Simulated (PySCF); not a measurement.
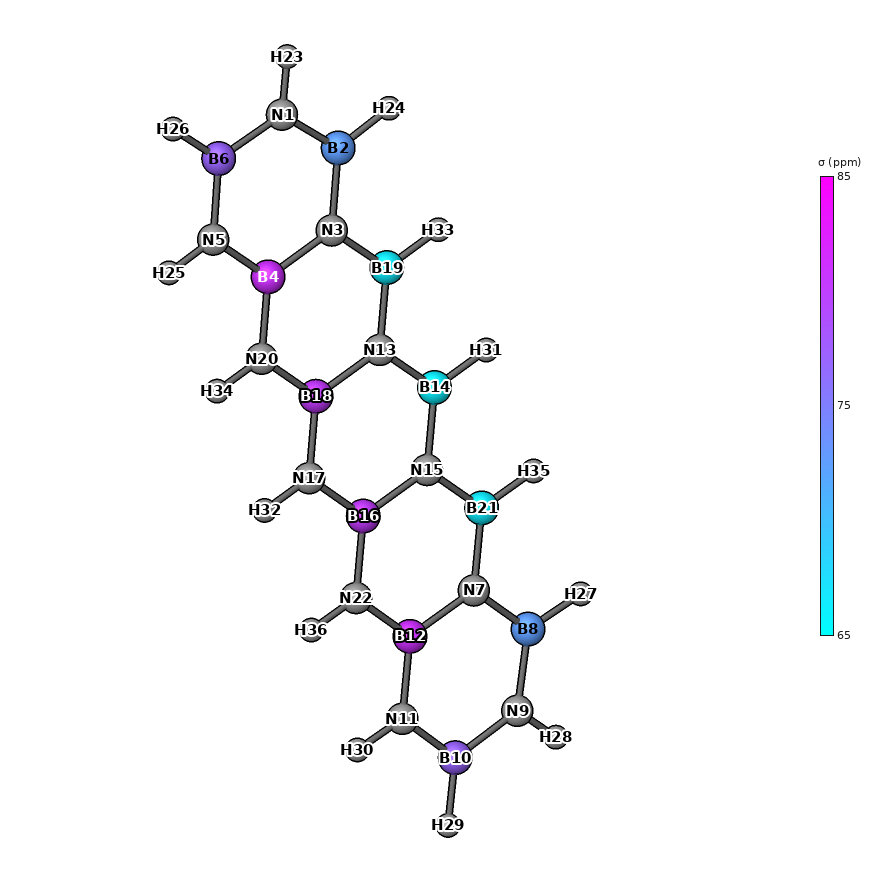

Atoms are coloured by their isotropic NMR shieldings (B only, the others grey). Computed geometry: GFN2-xTB optimisation. No frequency run is at hand to confirm it as a minimum. Level of theory: GIAO KT3/pcSseg-1 NMR shielding, non-relativistic, gas phase (PySCF 2.14.0).

List the isotropic NMR shieldings of the B atoms.

```tsv
atom	σ (ppm)
B2	72.5
B4	81.1
B6	77.1
B8	72.5
B10	77.1
B12	81.1
B14	66.1
B16	80.4
B18	80.4
B19	66.4
B21	66.4
```

The geometry is semi-empirical. Around B such bond lengths and angles can be off by a tenth of an ångström or more and by several degrees, and values that hang on the shape move with them.

Timing: the KT3/pcSseg-1 NMR shielding run behind this (36 atoms in its input) took 92 s (wall time) on one thread of Arm Neoverse N1, with a peak memory of 0.63 GiB. The host was shared with other jobs, which can slow a run.
